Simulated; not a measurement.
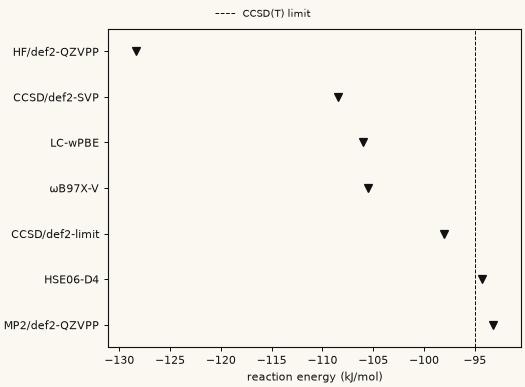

Electronic reaction energy of C₂H₇FSn ([CH3][SnH2][CH2]F) + HF (F) → CH₅FSn ([CH3][SnH2][F]) + CH₃F (CF) (SMILES in brackets) at several levels (functionals in def2-TZVPP unless a basis is named), isolated molecules at PBE0-D4 triple-zeta geometries, minima by their frequencies, no zero-point or thermal terms. The line is frozen-core CCSD(T) at the basis limit (MP2 extrapolated from triple and quadruple zeta, plus CCSD(T) less MP2 in a smaller set). No dispersion term is added to LC-wPBE. The distance of CCSD/def2-SVP and MP2/def2-QZVPP to the limit includes basis error. Core potentials past Kr.

**What do zero-point energy and temperature add?**

Zero-point change 6.8 kJ/mol; at 298.15 K and 1 bar the CCSD(T) limit plus thermal terms gives an enthalpy of reaction of −91.2 and a free energy of −93.1 kJ/mol (harmonic PBE0-D4 modes, ideal gas).

**Give the values.**

| level | kJ/mol | less CCSD(T) limit |
| --- | --- | --- |
| HF/def2-QZVPP | −128.3 | −33.3 |
| CCSD/def2-SVP | −108.5 | −13.5 |
| LC-wPBE | −106.0 | −11.0 |
| ωB97X-V | −105.5 | −10.6 |
| CCSD/def2-limit | −98.1 | −3.1 |
| HSE06-D4 | −94.3 | 0.7 |
| MP2/def2-QZVPP | −93.2 | 1.7 |
| CCSD(T) limit | −95.0 | 0.0 |

Known limits of this run: outer-core shells are correlated without core-valence functions, which makes the correlated values less sure; spin-orbit coupling is left out, and with Sn it can shift these values; one conformer of each flexible molecule.
